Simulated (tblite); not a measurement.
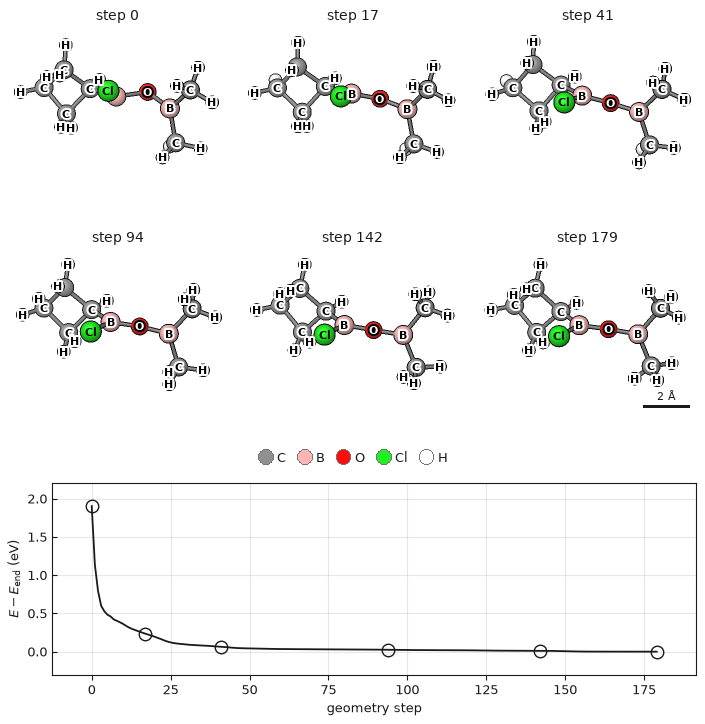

Frames of a relaxation of C6H13B2ClO, marked on the history of the run. Style: ball-and-stick. Shown from a free direction.

Computed with tblite, GFN2-xTB geometry optimisation, gas phase. 

Question: Describe the path.

Answer: After 179 geometry steps the energy has fallen by 1.904 eV. The atom that moves furthest after the best rigid fit is the Cl atom (1.34 Å). By element the largest moves are Cl 1.34 Å, O 1.24 Å, H 1.12 Å, B 0.64 Å, C 0.33 Å. Some distances before and after: B–O 1.478 → 1.299 Å, B–O 1.462 → 1.318 Å, B–Cl 1.845 → 1.765 Å, C–H 1.135 → 1.087 Å. Among the angles between lasting bonds that change: B–O–B 111.8° → 177.7°, O–B–C 115.6° → 123.6°, H–C–H 116.4° → 109.0°. Among other motions, torsion angles change about B–C by about 55°. From step 0 to 17: the O atom moves most (0.48 Å), energy −1.669 eV. From step 17 to 41: the Cl atom moves most (0.58 Å), energy −0.171 eV. From step 41 to 94: the Cl atom moves most (0.35 Å), energy −0.039 eV. From step 94 to 142: an H atom moves most (0.46 Å), energy −0.013 eV. From step 142 to 179: H atoms move most (0.44 Å), energy −0.012 eV.

```csv
step,"E − E(0), eV"
0,0.0000
1,-0.7675
2,-1.1103
3,-1.3055
4,-1.3757
5,-1.4213
6,-1.4440
7,-1.4832
8,-1.5012
9,-1.5209
10,-1.5428
19,-1.6950
28,-1.8020
37,-1.8284
46,-1.8567
54,-1.8642
63,-1.8706
72,-1.8733
81,-1.8754
90,-1.8776
99,-1.8818
108,-1.8844
117,-1.8852
126,-1.8899
135,-1.8913
143,-1.8926
152,-1.9000
161,-1.9036
170,-1.9038
179,-1.9042
```

Time and hardware: the GFN2-xTB geometry optimisation behind this (23 atoms in its input) took 2.9 s on one thread of Arm Neoverse N1, with a peak memory of 0.18 GiB. The host was shared, so the time is rough.
